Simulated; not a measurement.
# HfB4C: a trial structure relaxed, part 3 of 3

Where does this trial cell of HfB4C go when cell and atoms are let free?

DFT PBE, scalar-relativistic, plane waves, PAW. The steps go on from the part before.

## (4) Relaxation on the finer mesh

The end of the coarse run is made exact in the group found at a tolerance of 0.06 Å and reduced to its primitive cell.

File input.yaml:

```yaml
crystal:
  lattice:
    - [3.2703709257, 0.0, 0.0]
    - [-1.6351854629, 2.8322243015, 0.0]
    - [0.0, 0.0, 7.8148274276]
  atoms:
    - { symbol: Hf, position: [0.0, 0.0, 0.0] }
    - { symbol: B, position: [0.0, 0.0, 0.3026405435] }
    - { symbol: B, position: [0.0, 0.0, 0.6973594565] }
    - { symbol: B, position: [0.3333333333, 0.6666666667, 0.5] }
    - { symbol: B, position: [0.6666666667, 0.3333333333, 0.5] }
    - { symbol: C, position: [0.0, 0.0, 0.5] }
basis:
  ecutwfc: 420
kpoints:
  mp_grid: { grid: [12, 12, 6] }
hamiltonian:
  xc: pbe
scf:
  occupations: { method: gaussian, width: 0.1 }
output:
  forces: true
  stress: true
  eigenvalues: true
  write_density: true
  write_potential: true
  elf: true
  volumetric_format: npy
relax:
  adjacent_minimum: "off"
  f_tol: 0.01
  max_steps: 80
  cell: { stress_tol: 0.05 }
```

Command:

```bash
dft run input.yaml --threads 1 --pin off --max-ram 2560MiB --backend cpu --events-out ev --progress --plain --runs-dir out
```

Log:

```text
Warning: RAYON_NUM_THREADS=1 ignored (pool sized by the plan → 1); use --threads N
Engine: dft, x86_64-unknown-linux-gnu
Pseudopotentials: kind: paw
Pseudopotential: Hf, paw, valence charge 26, recommended cutoff 420 eV (normal), Hf.paw
Pseudopotential: B, paw, valence charge 3, recommended cutoff 420 eV (normal), B.paw
Pseudopotential: C, paw, valence charge 4, recommended cutoff 420 eV (normal), C.paw
Functional definition: PBE
  parameter kappa = 0.804
  parameter beta = 0.06672455060314922
  exchange = pbe_x(kappa = kappa, mu = beta*pi^2/3)
  correlation = pbe_c(beta = beta)
Crystal: 6 atoms, lattice volume = 72.384 Å³
Basis set: ecut = 420 eV, 1443 PW (Γ), exchange–correlation on 48×48×108 points (8 copies of the dense FFT grid, shifted against one another)
Bands: 27, of which v1, the nominal top of the filled ones, is band 21 counted from 1 (20 counted from 0)
Symmetry: 24 space group operations
Space group: P6/mmm (ITA 191), of the structure as read, at distance tolerance 4.2e-5 Å
k-points: 76 of 864
Non-local potential: Hf, projectors of the file, l = 0: 3, l = 1: 2, l = 2: 2, l = 3: 3
Non-local potential: B, projectors of the file, l = 0: 2, l = 1: 2, l = 2: 1
Non-local potential: C, projectors of the file, l = 0: 2, l = 1: 2, l = 2: 1
PAW form: soft (Blöchl's): semilocal exchange-correlation on the pseudo side does not see the compensation charge
PAW one-centre angular grid: Hf, 590 points (default); XC on 64 Gauss nodes
PAW one-centre angular grid: B, 110 points (default); XC on 64 Gauss nodes
PAW one-centre angular grid: C, 110 points (default); XC on 64 Gauss nodes
Initial density: superposition of atomic densities (neutral atoms: chi_scale 0, normalization atom), corrected by the library's trained network
Initial wavefunctions: pseudopotential atomic-orbital guess
Functional: x = pbe(κ = 0.804, μ = 0.2195149727645171), c = pbe(β = 0.06672455060314922)
SCF iter   1: F=—  HF=-16585.330282 eV  |F-HF|=—  |Δ(HF+E_count)|=         —  Δρ=1.43e-2  dr2=1.98e-1  ethr=1.77e-3  ⟨swp⟩=4.2  Hψ=7978  notcnv=0
preconditioner: auto → Kerker (q_TF=auto, 2.492 Å⁻¹)  [metal: Δε(μ)=0.006 eV  Ē_g=10.671 eV  σ=0.100 eV  W_gap=0.03  n_scr=24 (ndim 8)  ℏωp=25.4 eV  f_vac=0.000  D(μ)=2.65/eV (n_scr^D=24)]
SCF iter   2: F=—  HF=-16585.307775 eV  |F-HF|=—  |Δ(HF+E_count)|=   2.25e-2  Δρ=8.06e-3  dr2=4.22e-2  ethr=4.70e-4  ⟨swp⟩=1.0  Hψ=2660  notcnv=0
SCF iter   3: F=—  HF=-16585.300432 eV  |F-HF|=—  |Δ(HF+E_count)|=   7.34e-3  Δρ=2.51e-3  dr2=1.56e-2  ethr=1.01e-4  ⟨swp⟩=2.0  Hψ=2964  notcnv=0
SCF iter   4: F=—  HF=-16585.297887 eV  |F-HF|=—  |Δ(HF+E_count)|=   2.54e-3  Δρ=8.70e-4  dr2=7.00e-4  ethr=3.72e-5  ⟨swp⟩=2.0  Hψ=2692  notcnv=0
SCF iter   5: F=—  HF=-16585.297624 eV  |F-HF|=—  |Δ(HF+E_count)|=   2.64e-4  Δρ=4.30e-4  dr2=1.54e-4  ethr=1.67e-6  ⟨swp⟩=2.1  Hψ=3297  notcnv=0
SCF iter   6: F=—  HF=-16585.297611 eV  |F-HF|=—  |Δ(HF+E_count)|=   1.25e-5  Δρ=1.41e-4  dr2=1.99e-5  ethr=3.66e-7  ⟨swp⟩=2.0  Hψ=2829  notcnv=0
SCF iter   7: F=—  HF=-16585.297623 eV  |F-HF|=—  |Δ(HF+E_count)|=   1.16e-5  Δρ=4.04e-5  dr2=1.46e-6  ethr=4.73e-8  ⟨swp⟩=2.9  Hψ=3559  notcnv=0  defer=14
SCF iter   8: F=—  HF=-16585.297623 eV  |F-HF|=—  |Δ(HF+E_count)|=   6.33e-8  Δρ=7.55e-6  dr2=1.07e-7  ethr=3.47e-9  ⟨swp⟩=2.2  Hψ=2622  notcnv=0  defer=15
SCF iter   9: F=-16585.297623 eV  HF=-16585.297623 eV  |F-HF|=1.39e-8  |Δ(HF+E_count)|=   3.24e-8  Δρ=2.73e-6  dr2=1.22e-8  ethr=2.38e-10  ⟨swp⟩=12.5  Hψ=14119  notcnv=0
SCF 1 converged in 9 iterations: F = -16585.297623 eV  dr2 = 1.22e-8
relax step   1: F+E_penalty+E_count = -16585.29762272 eV  Δ(F+E_penalty+E_count) = +0.000e0 eV  max|allowed force component| = 4.822e-2 eV/Å  Δτ_max = 0.0000 Å  P = +0.987 GPa  Ω = 72.384 Å³  (9 SCF iters, dr2 threshold 1.00e-7 eV, accepted)
Crystal: 6 atoms, lattice volume = 72.827 Å³
Basis set: ecut = 420 eV, 1455 PW (Γ), exchange–correlation on 48×48×108 points (8 copies of the dense FFT grid, shifted against one another)
Initial density: handed on by an earlier stage of this run
Initial wavefunctions: those handed on with the density
iter 1 solved again at ethr=2.45e-5 eV; its pass at ethr=3.10e-3 eV (dr2=1.03e-2 eV) is discarded
SCF iter   1: F=—  HF=-16585.299248 eV  |F-HF|=—  |Δ(HF+E_count)|=         —  Δρ=1.14e-3  dr2=1.03e-2  ethr=2.45e-5  ⟨swp⟩=1.0  Hψ=8419  notcnv=0
preconditioner: auto → Kerker (q_TF=auto, 2.489 Å⁻¹)  [metal: Δε(μ)=0.005 eV  Ē_g=10.605 eV  σ=0.100 eV  W_gap=0.03  n_scr=24 (ndim 8)  ℏωp=25.4 eV  f_vac=0.000  D(μ)=2.97/eV (n_scr^D=24)]
SCF iter   2: F=—  HF=-16585.298687 eV  |F-HF|=—  |Δ(HF+E_count)|=   5.61e-4  Δρ=4.24e-4  dr2=3.45e-4  ethr=2.45e-5  ⟨swp⟩=1.0  Hψ=2052  notcnv=0
SCF iter   3: F=—  HF=-16585.298632 eV  |F-HF|=—  |Δ(HF+E_count)|=   5.41e-5  Δρ=2.30e-4  dr2=1.25e-4  ethr=8.21e-7  ⟨swp⟩=2.0  Hψ=2588  notcnv=0
SCF iter   4: F=—  HF=-16585.298611 eV  |F-HF|=—  |Δ(HF+E_count)|=   2.15e-5  Δρ=1.24e-4  dr2=1.54e-5  ethr=2.98e-7  ⟨swp⟩=2.0  Hψ=2784  notcnv=0
SCF iter   5: F=—  HF=-16585.298606 eV  |F-HF|=—  |Δ(HF+E_count)|=   5.12e-6  Δρ=3.82e-5  dr2=1.00e-6  ethr=3.68e-8  ⟨swp⟩=2.0  Hψ=3209  notcnv=0
SCF iter   6: F=-16585.298606 eV  HF=-16585.298606 eV  |F-HF|=4.04e-8  |Δ(HF+E_count)|=   2.71e-8  Δρ=9.29e-6  dr2=1.05e-7  ethr=1.43e-9  ⟨swp⟩=9.6  Hψ=14666  notcnv=0
SCF 2 converged in 6 iterations: F = -16585.298606 eV  dr2 = 1.05e-7
relax step   2: F+E_penalty+E_count = -16585.29860575 eV  Δ(F+E_penalty+E_count) = -9.830e-4 eV  max|allowed force component| = 4.771e-2 eV/Å  Δτ_max = 0.0019 Å  P = +0.260 GPa  Ω = 72.827 Å³  energy of the carried Pulay correction = -5.076e-4 eV  (6 SCF iters, dr2 threshold 6.00e-7 eV, accepted)
Crystal: 6 atoms, lattice volume = 73.039 Å³
iter 1 solved again at ethr=1.03e-5 eV; its pass at ethr=3.10e-3 eV (dr2=4.31e-3 eV) is discarded
SCF iter   1: F=—  HF=-16585.299219 eV  |F-HF|=—  |Δ(HF+E_count)|=         —  Δρ=7.90e-4  dr2=4.30e-3  ethr=1.03e-5  ⟨swp⟩=1.0  Hψ=8396  notcnv=0
preconditioner: auto → Kerker (q_TF=auto, 2.488 Å⁻¹)  [metal: Δε(μ)=0.014 eV  Ē_g=10.596 eV  σ=0.100 eV  W_gap=0.08  n_scr=24 (ndim 8)  ℏωp=25.3 eV  f_vac=0.000  D(μ)=3.01/eV (n_scr^D=24)]
SCF iter   2: F=—  HF=-16585.298967 eV  |F-HF|=—  |Δ(HF+E_count)|=   2.52e-4  Δρ=3.07e-4  dr2=1.67e-4  ethr=1.02e-5  ⟨swp⟩=1.0  Hψ=2053  notcnv=0
SCF iter   3: F=—  HF=-16585.298945 eV  |F-HF|=—  |Δ(HF+E_count)|=   2.19e-5  Δρ=1.51e-4  dr2=5.54e-5  ethr=3.99e-7  ⟨swp⟩=2.0  Hψ=2601  notcnv=0
SCF iter   4: F=—  HF=-16585.298935 eV  |F-HF|=—  |Δ(HF+E_count)|=   9.49e-6  Δρ=8.52e-5  dr2=6.82e-6  ethr=1.32e-7  ⟨swp⟩=2.0  Hψ=2612  notcnv=0
SCF iter   5: F=—  HF=-16585.298933 eV  |F-HF|=—  |Δ(HF+E_count)|=   2.00e-6  Δρ=2.60e-5  dr2=6.05e-7  ethr=1.62e-8  ⟨swp⟩=2.0  Hψ=3219  notcnv=0
SCF iter   6: F=-16585.298933 eV  HF=-16585.298933 eV  |F-HF|=5.54e-9  |Δ(HF+E_count)|=   1.12e-7  Δρ=6.61e-6  dr2=4.32e-8  ethr=1.43e-9  ⟨swp⟩=9.0  Hψ=13476  notcnv=0
SCF 3 converged in 6 iterations: F = -16585.298933 eV  dr2 = 4.32e-8
relax step   3: F+E_penalty+E_count = -16585.29893308 eV  Δ(F+E_penalty+E_count) = -3.273e-4 eV  max|allowed force component| = 1.327e-2 eV/Å  Δτ_max = 0.0016 Å  P = -0.009 GPa  Ω = 73.039 Å³  energy of the carried Pulay correction = -7.493e-4 eV  (6 SCF iters, dr2 threshold 6.00e-7 eV, accepted)
Crystal: 6 atoms, lattice volume = 73.066 Å³
iter 1 solved again at ethr=7.63e-7 eV; its pass at ethr=3.10e-3 eV (dr2=3.20e-4 eV) is discarded
SCF iter   1: F=—  HF=-16585.298938 eV  |F-HF|=—  |Δ(HF+E_count)|=         —  Δρ=2.33e-4  dr2=3.20e-4  ethr=7.63e-7  ⟨swp⟩=1.0  Hψ=8400  notcnv=0
preconditioner: auto → Kerker (q_TF=auto, 2.488 Å⁻¹)  [metal: Δε(μ)=0.014 eV  Ē_g=10.597 eV  σ=0.100 eV  W_gap=0.08  n_scr=24 (ndim 8)  ℏωp=25.3 eV  f_vac=0.000  D(μ)=2.98/eV (n_scr^D=24)]
SCF iter   2: F=—  HF=-16585.298922 eV  |F-HF|=—  |Δ(HF+E_count)|=   1.62e-5  Δρ=6.83e-5  dr2=7.26e-6  ethr=7.62e-7  ⟨swp⟩=1.0  Hψ=2054  notcnv=0
SCF iter   3: F=—  HF=-16585.298926 eV  |F-HF|=—  |Δ(HF+E_count)|=   3.96e-6  Δρ=3.23e-5  dr2=2.18e-6  ethr=1.73e-8  ⟨swp⟩=2.4  Hψ=3326  notcnv=0
SCF iter   4: F=—  HF=-16585.298925 eV  |F-HF|=—  |Δ(HF+E_count)|=   3.51e-7  Δρ=1.69e-5  dr2=2.31e-7  ethr=5.20e-9  ⟨swp⟩=2.0  Hψ=2622  notcnv=0
SCF iter   5: F=-16585.298925 eV  HF=-16585.298925 eV  |F-HF|=1.72e-8  |Δ(HF+E_count)|=   5.35e-8  Δρ=5.41e-6  dr2=3.26e-8  ethr=1.07e-10  ⟨swp⟩=8.3  Hψ=13186  notcnv=0
SCF 4 converged in 5 iterations: F = -16585.298925 eV  dr2 = 3.26e-8
relax step   4: F+E_penalty+E_count = -16585.29892529 eV  Δ(F+E_penalty+E_count) = +7.789e-6 eV  max|allowed force component| = 6.030e-3 eV/Å  Δτ_max = 0.0003 Å  P = -0.010 GPa  Ω = 73.066 Å³  energy of the carried Pulay correction = -7.805e-4 eV  (5 SCF iters, dr2 threshold 4.51e-8 eV, accepted)
Initial wavefunctions: pseudopotential atomic-orbital guess (no wavefunctions were taken with the density)
iter 1 solved again at ethr=5.15e-8 eV; its pass at ethr=3.10e-3 eV (dr2=2.16e-5 eV) is discarded
SCF iter   1: F=—  HF=-16585.299705 eV  |F-HF|=—  |Δ(HF+E_count)|=         —  Δρ=2.38e-5  dr2=1.59e-7  ethr=5.15e-8  ⟨swp⟩=3.7  Hψ=13652  notcnv=0
preconditioner: auto → Kerker (q_TF=auto, 2.488 Å⁻¹)  [metal: Δε(μ)=0.014 eV  Ē_g=10.598 eV  σ=0.100 eV  W_gap=0.08  n_scr=24 (ndim 8)  ℏωp=25.3 eV  f_vac=0.000  D(μ)=2.97/eV (n_scr^D=24)]
SCF iter   2: F=—  HF=-16585.299715 eV  |F-HF|=—  |Δ(HF+E_count)|=   9.64e-6  Δρ=1.39e-5  dr2=4.80e-8  ethr=3.79e-10  ⟨swp⟩=2.1  Hψ=3693  notcnv=0
SCF iter   3: F=—  HF=-16585.299715 eV  |F-HF|=—  |Δ(HF+E_count)|=   3.64e-8  Δρ=7.46e-6  dr2=1.47e-8  ethr=1.14e-10  ⟨swp⟩=2.0  Hψ=3241  notcnv=0
SCF iter   4: F=—  HF=-16585.299715 eV  |F-HF|=—  |Δ(HF+E_count)|=   1.65e-8  Δρ=9.01e-7  dr2=1.68e-9  ethr=3.51e-11  ⟨swp⟩=2.0  Hψ=3448  notcnv=0
SCF iter   5: F=—  HF=-16585.299715 eV  |F-HF|=—  |Δ(HF+E_count)|=  1.09e-10  Δρ=4.06e-7  dr2=1.66e-10  ethr=3.99e-12  ⟨swp⟩=2.1  Hψ=2261  notcnv=0
SCF iter   6: F=-16585.299715 eV  HF=-16585.299715 eV  |F-HF|=3.64e-12  |Δ(HF+E_count)|=  3.27e-11  Δρ=1.11e-7  dr2=1.38e-11  ethr=1.00e-12  ⟨swp⟩=6.5  Hψ=10045  notcnv=0
SCF 5 converged in 6 iterations: F = -16585.299715 eV  dr2 = 1.38e-11
relax step   5: F+E_penalty+E_count = -16585.29971499 eV  Δ(F+E_penalty+E_count) = -7.897e-4 eV  max|allowed force component| = 6.045e-3 eV/Å  Δτ_max = 0.0000 Å  P = -0.001 GPa  Ω = 73.066 Å³  stress off target by 1.28e-3 GPa  SCF on the basis re-selected at this cell (its energy is not comparable with the rows above)  (6 SCF iters)
basis re-selected at this cell: Δ(F+E_penalty+E_count) = -7.897e-4 eV, ΔP = +0.010 GPa vs the last step (what re-selecting the basis moved, of the pressure what is left beyond the Pulay correction that the steps carried, after the strain that the cell walked since its last selection, with what the two solves' SCF thresholds leave and, on support functions, any second-order correction that the steps lacked; it is no measure of the basis error at this ecutwfc). This SCF's stress stands 1.28e-3 GPa from its target on what of the cell is left free (relax.cell.stress_tol is 5.00e-2 GPa) and its largest allowed force component is 6.05e-3 eV/Å (relax.f_tol is 1.00e-2 eV/Å): within both
SCF converged after 6 iterations
Free energy (F): -16585.299715 eV
Harris-Foulkes:  -16585.299715 eV  (|F-HF|=3.64e-12)
Internal energy: -16585.284885 eV  (E = F + TS)
E sigma→0 (E₀):  -16585.292300 eV
Entropy (-TS):   -0.014830 eV (-2.472 meV/atom)
Fermi energy:    10.403659 eV
--- Per-component energies (eV) ---
  E_band       = -158.929608
  E_kinetic    = 684.077653
  E_local      = -7813.060286  (includes V_loc(G=0)·N_el)
  E_nonlocal   = -1163.819387
  E_hartree    = 3597.596261
  E_xc         = -469.504836
  E_vxc        = -468.849042  (∫ρ·V_xc dr)
  E_paw        = -7339.450813  (= ΣΔE_a)
  E_vpaw       = 1407.528838  (= ΣTr[D̂ρ^β])
  E_aug_tail   = -0.000005  (compensation charges beyond the density's cutoff)
  E_ewald      = -4081.123472
  E_smearing   = -0.014830  (= −TS)
  E_closure    = 0.000000  (closes the sum)
  Σ components = -16585.299715   (vs F -16585.299715, Δ=0.00e0)
--- Forces (eV/Å), atoms counted from 1 ---
  atom   1  Hf     0.00000000    -0.00000000     0.00000000
  atom   2  B     -0.00000000     0.00000000     0.00604531
  atom   3  B      0.00000000    -0.00000000    -0.00604531
  atom   4  B     -0.00000000     0.00000000     0.00000000
  atom   5  B      0.00000000    -0.00000000    -0.00000000
  atom   6  C      0.00000000     0.00000000     0.00000000
  max |Σ_I F_I| component: 2.96e-16 eV/Å
--- Stress (GPa, compression-positive) ---
       -0.000423      -0.000000       0.000000
       -0.000000      -0.000423      -0.000000
        0.000000      -0.000000      -0.001282
  P = ⅓ Tr σ = -0.0007 GPa (-0.007 kbar)
--- Band table (eV; the first three rows and the last of 76) ---
  k-point 0: bands = ["-51.6913", "-20.2444", "-20.1589", "-20.1589", "-7.5775", "-1.7323", "-1.6723", "-1.6647", "-1.6647", "-1.5875", "-1.5838", "-1.5838", "-0.6117", "3.8802", "4.8564", "4.8564", "7.1037", "7.4056", "7.8815", "7.8815", "8.1553", "12.0665", "12.0665", "12.0960", "12.6692", "12.6692", "13.8643"]
  k-point 1: bands = ["-51.6913", "-20.2444", "-20.1589", "-20.1589", "-7.5770", "-1.7323", "-1.6723", "-1.6647", "-1.6647", "-1.5870", "-1.5838", "-1.5838", "-0.6306", "4.0227", "4.8555", "4.8555", "6.7239", "7.5873", "7.8816", "7.8816", "8.1562", "11.9751", "12.0658", "12.0658", "12.7700", "12.7700", "14.2980"]
  k-point 2: bands = ["-51.6913", "-20.2444", "-20.1589", "-20.1589", "-7.5758", "-1.7323", "-1.6723", "-1.6647", "-1.6647", "-1.5861", "-1.5837", "-1.5837", "-0.6673", "4.3907", "4.8542", "4.8542", "6.1201", "7.7188", "7.8819", "7.8819", "8.1577", "11.8209", "12.0645", "12.0645", "13.0667", "13.0667", "14.1768"]
  k-point 75: bands = ["-51.6639", "-20.4494", "-20.4494", "-20.1790", "-5.2007", "-1.7221", "-1.6880", "-1.6577", "-1.6577", "-1.5998", "-1.5998", "-1.5696", "-0.9696", "-0.9696", "1.5532", "7.3119", "7.3119", "7.3533", "8.5864", "9.9963", "9.9963", "10.7743", "10.7743", "11.3446", "13.6662", "13.6662", "14.9670"]
--- Relaxed structure (4 steps of the walk, 4 accepted, 1 SCFs on fresh bases) ---
  F+E_penalty+E_count = -16585.29971499 eV   max|allowed force component| = 6.045e-3 eV/Å   (the final SCF, on the basis selected at the relaxed cell)
  cell:  # Å, volume = 73.0660 Å³
    - [3.2835806807768337, 2.898403479573081e-11, -8.31225462440354e-34]
    - [-1.641790340413518, 2.843664284914047, 4.51664682077255e-33]
    - [-1.986283418686565e-33, 1.1315796445850736e-32, 7.825088291486482]
  atoms:
    - { symbol: Hf, position: [1.6365495097963306e-34, 4.467262627102837e-34, 6.588873714519077e-83] }
    - { symbol: B, position: [3.525672815456539e-34, 3.730589297452882e-34, 0.30272333743334023] }
    - { symbol: B, position: [-4.31742677356873e-34, -2.7294691315364197e-34, 0.6972766625666599] }
    - { symbol: B, position: [0.33333333333333337, 0.6666666666666666, 0.5] }
    - { symbol: B, position: [0.6666666666666667, 0.33333333333333326, 0.5] }
    - { symbol: C, position: [-2.8001635747568446e-34, -3.5228096403849475e-34, 0.5] }
```

It took 42 s on 1 thread of Intel Xeon at 2.70GHz, shared host; peak memory 0.47 GiB.

The steps of the relaxation:

```
step  energy from step 1 (eV/cell)  largest force component (eV/Å)  pressure (GPa)  volume (Å³)
   1                        0.0000                          0.0482            0.99        72.38
   2                       -0.0010                          0.0477            0.26        72.83
   3                       -0.0013                          0.0133           -0.01        73.04
   4                       -0.0013                          0.0060           -0.01        73.07
   5                       -0.0021                          0.0060            0.00        73.07
```

Step 1 is the start. Step 5 repeats the geometry before it on a plane-wave basis chosen anew for that cell, so its energy need not be comparable with the rows above.

|  | before | after | change |
| --- | --- | --- | --- |
| a (Å) | 3.270 | 3.284 | +0.4 % |
| b (Å) | 3.270 | 3.284 | +0.4 % |
| c (Å) | 7.815 | 7.825 | +0.1 % |
| volume (Å³/atom) | 12.06 | 12.18 | +0.9 % |
| shortest distance (Å) | 1.542 | 1.544 | +0.1 % |
| space group (0.01 Å) | P6/mmm | P6/mmm | same |

Forces and stress were held to the start's 24 operations: a distortion of lower symmetry was not tested.

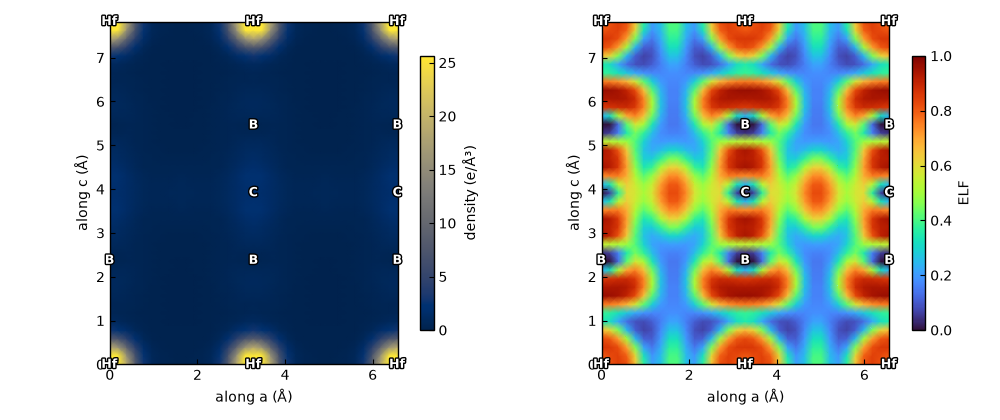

Density (left) and ELF (right) in a lattice plane of the grid's cell (edges 3.28 and 7.83 Å, at 0.000 of the third edge), which holds Hf and B and C. Only atoms in the plane are labelled; the density scale stops at 25.64 e/Å³. Both are smooth fields of the valence electrons: close to the nuclei they are not physical.

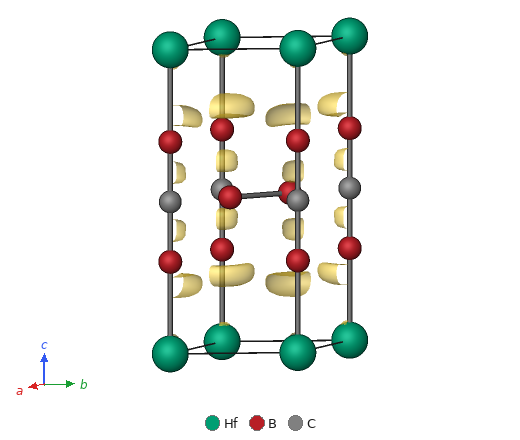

Surface of ELF = 0.85, drawn in one cell.

The highest ELF values outside the cores: 0.96 on the B–Hf line, 0.8 Å from B; 0.95 on the C–B line, 0.6 Å from C; 0.94 on the B–C line, 0.6 Å from B.

## (5) Changing settings: structure, ecutwfc 700 eV, dispersion d3bjatm

File input.yaml:

```yaml
crystal:
  lattice:
    - [3.2835806808, 0.0, 0.0]
    - [-1.6417903404, 2.8436642849, 0.0]
    - [0.0, 0.0, 7.8250882915]
  atoms:
    - { symbol: Hf, position: [0.0, 0.0, 0.0] }
    - { symbol: B, position: [0.0, 0.0, 0.3027233374] }
    - { symbol: B, position: [0.0, 0.0, 0.6972766626] }
    - { symbol: B, position: [0.3333333333, 0.6666666667, 0.5] }
    - { symbol: B, position: [0.6666666667, 0.3333333333, 0.5] }
    - { symbol: C, position: [0.0, 0.0, 0.5] }
basis:
  ecutwfc: "700 eV"
kpoints:
  mp_grid: { grid: [12, 12, 6] }
hamiltonian:
  xc: pbe
  dispersion: d3bjatm
scf:
  occupations: { method: gaussian, width: 0.1 }
output:
  forces: true
  eigenvalues: true
  stress: true
```

Command:

```bash
dft run input.yaml --threads 1 --pin off --max-ram 2560MiB --backend cpu --events-out ev --progress --plain --runs-dir out
```

Log, shortened:

```text
Warning: RAYON_NUM_THREADS=1 ignored (pool sized by the plan → 1); use --threads N
[...]
[... 5 set-up lines as earlier in the session ...]
[...]
Crystal: 6 atoms, lattice volume = 73.066 Å³
Basis set: ecut = 700 eV, 3051 PW (Γ), exchange–correlation on 60×60×144 points (8 copies of the dense FFT grid, shifted against one another)
[...]
WARN: dispersion: an atom stands within reach of a switch of its C6 between two reference coordination numbers of its element: through that C6 alone, e_disp changes by 0.025 eV or more while the distances to its neighbours run over a stretch of 0.05 Å that contains this geometry (sites [...]
--- Forces (eV/Å), atoms counted from 1 ---
  atom   1  Hf     0.00000000     0.00000000     0.00000000
  atom   2  B      0.00000000     0.00000000    -0.17559569
  atom   3  B      0.00000000    -0.00000000     0.17559569
  atom   4  B     -0.00000000    -0.00000000     0.00000000
  atom   5  B      0.00000000     0.00000000     0.00000000
  atom   6  C      0.00000000     0.00000000     0.00000000
[...]
--- Stress (GPa, compression-positive) ---
       -1.134812      -0.000000       0.000000
        0.000000      -1.134812       0.000000
        0.000000       0.000000      -0.135198
  P = ⅓ Tr σ = -0.8016 GPa (-8.016 kbar)
--- Band table (eV; the first three rows and the last of 76) ---
[... band rows left out ...]
[...]
```

Wall time 17 s (1 thread of Intel Xeon at 2.70GHz, shared host); peak memory 0.57 GiB.

| run | ending | energy change | pressure (GPa) | gap (eV) | force (eV/Å) | cycles | time |
| --- | --- | --- | --- | --- | --- | --- | --- |
| step 4 | converged | 0 | 0.0 | 0.00 | 0.01 | - | 42 s |
| variant | converged | -206.5 meV/atom (offset of the dispersion model) | -0.8 | 0.00 | 0.18 | 9 | 17 s |

Changing the cutoff and dispersion term moves the energy by -206.5 meV/atom, and the pressure goes from 0.0 to -0.8 GPa and the largest force goes from 0.01 to 0.18 eV/Å.

## (6) Results

The summary covers parts 1 to 3. Changes of volume or cell count from the first structure of part 1.

| quantity | value |
| --- | --- |
| symmetry at the end (tolerance 0.05 Å) | space group P6/mmm (No. 191) |
| conventional cell | a = 3.284 Å, b = 3.284 Å, c = 7.825 Å, α = 90.00°, β = 90.00°, γ = 120.00° |
| volume | 12.18 Å³/atom |
| energy over the elements | +1.78 eV/atom |
| gap on the mesh | none (metal) |

What this shows: The space group P6/mmm (No. 191) is kept, and the volume per atom grows by 18.9 % from the first guess. With a positive formation energy it can't be a ground state. No finished test with a distortion of lower symmetry is shown, so the end may be a saddle point. The runs treat Hf without spin-orbit coupling.
